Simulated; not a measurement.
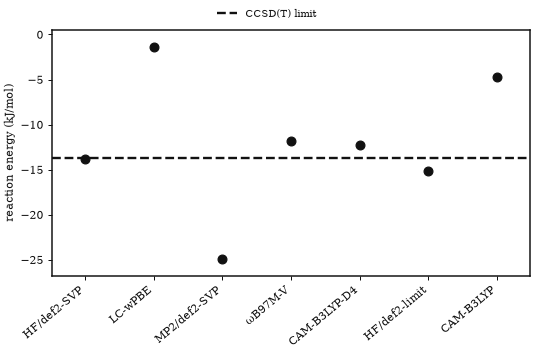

Electronic reaction energy of BGeNH₆ (N[BH][GeH3]) + C₂H₈ClNSi (CCN[SiH2]Cl) → C₂H₁₀ClGeNSi (CC[N]([GeH3])[SiH2]Cl) + BNH₄ (BN) (SMILES in brackets) at several levels (functionals in def2-TZVPP unless a basis is named), isolated molecules at PBE0-D4 triple-zeta geometries, minima by their frequencies, no zero-point or thermal terms. The line is frozen-core CCSD(T) at the basis limit (MP2 extrapolated from triple and quadruple zeta, plus CCSD(T) less MP2 in a smaller set). No dispersion term is added to LC-wPBE and CAM-B3LYP. The distance of HF/def2-SVP and MP2/def2-SVP to the limit includes basis error.

Q: What do zero-point energy and temperature add?

A: Zero-point change −5.1 kJ/mol; at 298.15 K and 1 bar the CCSD(T) limit plus thermal terms gives an enthalpy of reaction of −18.0 and a free energy of −13.9 kJ/mol (harmonic PBE0-D4 modes, ideal gas).

Q: Give the values.

A:
```
        level  kJ/mol  less CCSD(T) limit
  HF/def2-SVP   −13.9                −0.2
      LC-wPBE    −1.3                12.3
 MP2/def2-SVP   −24.9               −11.2
      ωB97M-V   −11.8                 1.8
 CAM-B3LYP-D4   −12.3                 1.4
HF/def2-limit   −15.1                −1.5
    CAM-B3LYP    −4.7                 9.0
CCSD(T) limit   −13.7                 0.0
```

Note: no scalar relativity up to krypton; outer-core shells are correlated without core-valence functions, which makes the correlated values less sure; one conformer of each flexible molecule.
